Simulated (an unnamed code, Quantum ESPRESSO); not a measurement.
# Ga2S2, 1 layer: the energy at a withheld member of a series

How the rows were computed: Quantum ESPRESSO 7.5, PBE, GBRV ultrasoft. Cell and atoms are first relaxed; each strained cell is then held and the atoms relax in it. A periodic run with 15 Å of vacuum in the starting cell gives the vacuum levels, and bands follow along a path. The series steps biaxial strain. Energies count from the lowest.

```tsv
biaxial strain	energy (eV)
-4 %	0.1364
-3 %	0.0767
-2 %	0.0348
-1 %	0.0096
0 %	0.0000
1 %	0.0049
3 %	0.0539
4 %	0.0961
```

**Question.** What is the energy at 2 %?

**Fit.** The rows at 1 % and 3 % give a slope of (0.0539 − (0.0049))/(3 − (1)) = 0.0245, so a straight line gives 0.0294 eV. A parabola through these and the row at 0 % gives 0.0229 eV.

**The withheld run.** 0.0232 eV. The line misses by +0.0062 and the parabola by −0.0003 eV. The parabola does better.

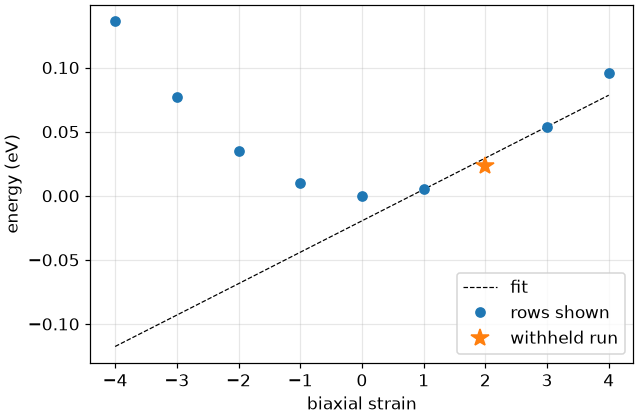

The rows shown, the fit and the withheld run.

Caveats: Semilocal gaps are too small; the 1×1 cell can't ripple over many cells under compression as a free sheet would. No spin-orbit coupling.

Wall times in the study that this comes from, which may hold more runs than are used here (PBE, GaS, 4 atoms), all on 4 MPI ranks of Arm Neoverse V1, shared host:

| program | run | k-mesh | cutoff | runs | wall time |
| --- | --- | --- | --- | --- | --- |
| Quantum ESPRESSO's pw.x | relaxation of atoms | 12×12×1 | 50 Ry | 9 | 47 s to 5.4 min each |
| Quantum ESPRESSO's pw.x | SCF | 12×12×1 | 40 Ry | 9 | 29 to 36 s each |
| Quantum ESPRESSO's pp.x | post-processing | – | – | 9 | 0.97 to 1.1 s each |
| Quantum ESPRESSO's pw.x | bands at fixed density | – | 40 Ry | 9 | 36 to 40 s each |

Each time is that of one step. Some steps read the files of earlier runs, which need not all be listed here.

[Logs are printed without paths, hosts, clocks, repeated set-up lines and the standing remarks that a program may print on its own settings, such as how far it seeks lower states.]
